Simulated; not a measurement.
**ClGaH3NO (SMILES [NH2][Ga]([OH])[Cl]): density, localisation and related maps**

```xyz
7

Cl   -1.7378   -0.2905    0.6490
Ga   -0.1462    0.9821    1.2901
N     0.9459    0.4169    2.6056
O     0.0209    2.5051    0.3926
H     1.6060    1.0174    3.0863
H     0.7153   -0.4059    3.1521
H     0.7717    3.0418    0.6769
```

Geometry: r2SCAN-D4/def2-SVP.

Theory: isolated molecule in a Gaussian basis; Kohn-Sham density functional theory, functional PBE0.

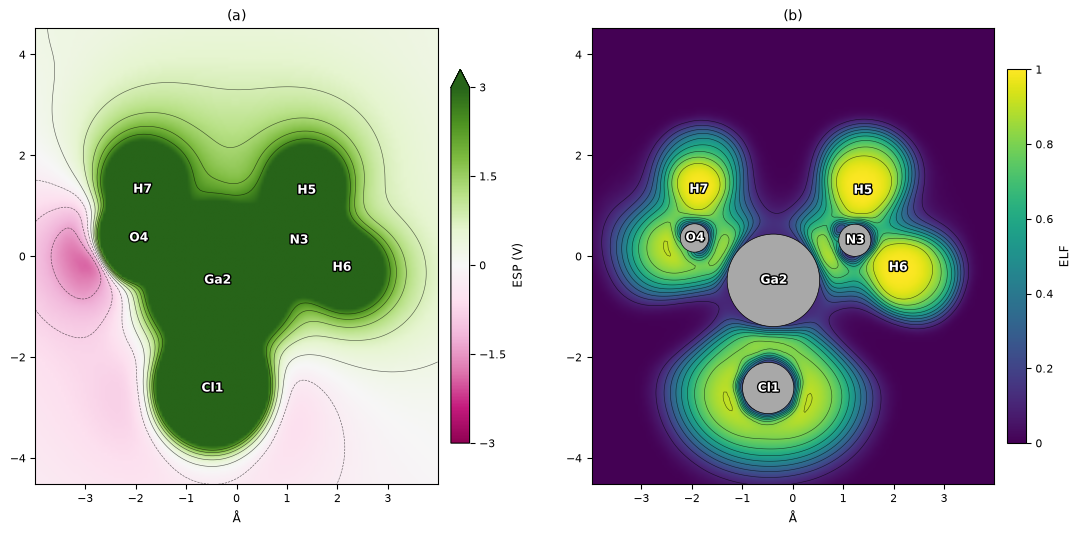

Figure 1. (a) electrostatic potential; (b) electron localisation function on the molecular plane. Grey discs cover the atomic cores in the ELF map.

Q: What do the fields say about this system?

A: Atoms in the plane: Cl, Ga, N, O and H. Ga–O (1.78 Å): the ELF peaks at about 0.85 in the valence shell of O, 0.6 Å from its nucleus, and is about 0.25 at the midpoint. Ga–N (1.80 Å): the ELF peaks at about 0.85 in the valence shell of N, 0.6 Å from its nucleus, and is about 0.35 at the midpoint. Ga–Cl (2.14 Å): the ELF peaks at about 0.80 in the valence shell of Cl, 0.9 Å from its nucleus, and is about 0.60 at the midpoint. O–H (0.97 Å): the ELF climbs to about 1 towards the hydrogen, as it does in any bond to H; a covalent bond by its length. N–H (1.01 Å): the ELF climbs to about 1 towards the hydrogen (a covalent bond by its length). The ELF also peaks beside Cl1 and O4, away from the bonds: lone-pair regions. In this plane, outside the dense part of the molecule, the potential is most negative (−1.9 V) near O4.

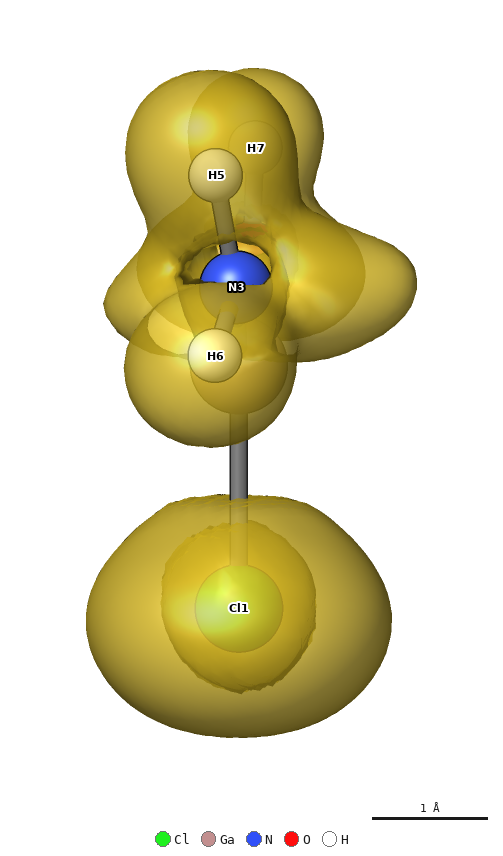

Figure 2. Isosurface of the electron localisation function at 0.75 (yellow), seen at an oblique angle. Core shells and regions of very low density are left out.

Q: Where are the electrons localised?

A: The ELF exceeds this value in one region wrapped around Cl (its valence shell), one joined region spread over several atoms (H, N), in which their bonds and any lone pairs are merged and one joined region spread over several atoms (H, O), in which their bonds and any lone pairs are merged.

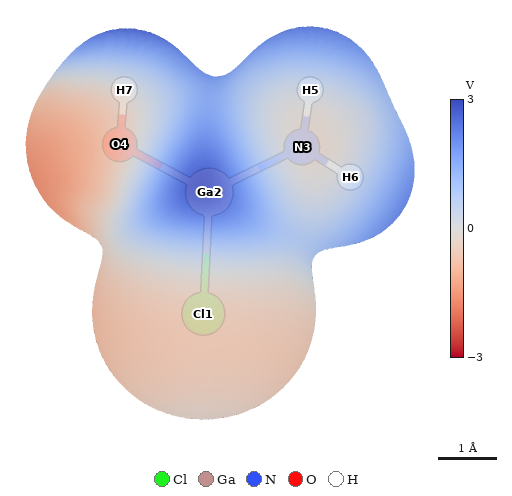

Figure 3. The electrostatic potential painted on the density surface at 0.002 e/bohr³, seen across its widest extent; red is negative and blue positive.

Q: Describe the electrostatic potential map.

A: The most negative region (about −1.5 V) lies over O4, the most positive (about +2.6 V) over Ga2 and H7. O4 is a likely acceptor of a hydrogen bond.

Q: How polar is the molecule by this calculation?

A: Its dipole moment is 3.61 D.

The run behind this (7 atoms in its input) needed 5.1 s of wall time on 2 threads of Intel Xeon Platinum 8488C (Sapphire Rapids). Launch command: `dft run input.yaml --threads 2 --pin off --max-ram 4350MiB --events-out events.jsonl --progress --plain --runs-dir runs`. The host was shared, so the time is rough. The program was a development build.
